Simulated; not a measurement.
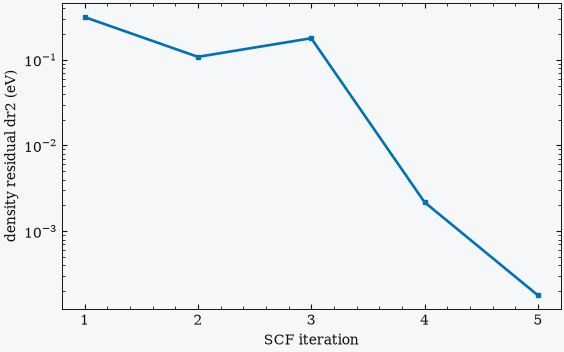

The plot shows the SCF iterations of a calculation: density residual dr2.

GaIr (2 atoms in the cell), run with an electronic-structure code.

```
crystal:
  lattice:
    - [3.5921525243, 0.0, 0.0]
    - [-1.7960762621, 3.1108953403, 0.0]
    - [0.0, 0.0, 2.942612432]
  atoms:
    - { symbol: Ga, position: [0.0, 0.0, 0.0] }
    - { symbol: Ir, position: [0.6666666667, 0.3333333333, 0.5] }
  symmetry: { detect: false }
basis:
  ecutwfc: 420
kpoints:
  mp_grid: { grid: [18, 18, 18] }
hamiltonian:
  xc: pbe
  hubbard: { sites: [{ species: Ir, l: d, u_eff: 4.0 }], double_counting: amf }
scf:
  occupations: { method: gaussian, width: 0.1 }
output:
  forces: true
  eigenvalues: true
  stress: true
```

Command:
```bash
dft run input.yaml --threads 1 --pin off --max-ram 2560MiB --backend cpu --events-out ev --progress --plain --runs-dir out
```

How did this run end?

Answer. It was still iterating, at step 5, when the time limit ended it. The residual is still falling at the last step (down to 1.8 × 10⁻⁴).

The run behind this (2 atoms in its input) was stopped at its time limit after 2 min of wall time on one thread of Arm Neoverse V1, with a peak memory of 2.3 GiB. The host was shared, and the program was a development build.
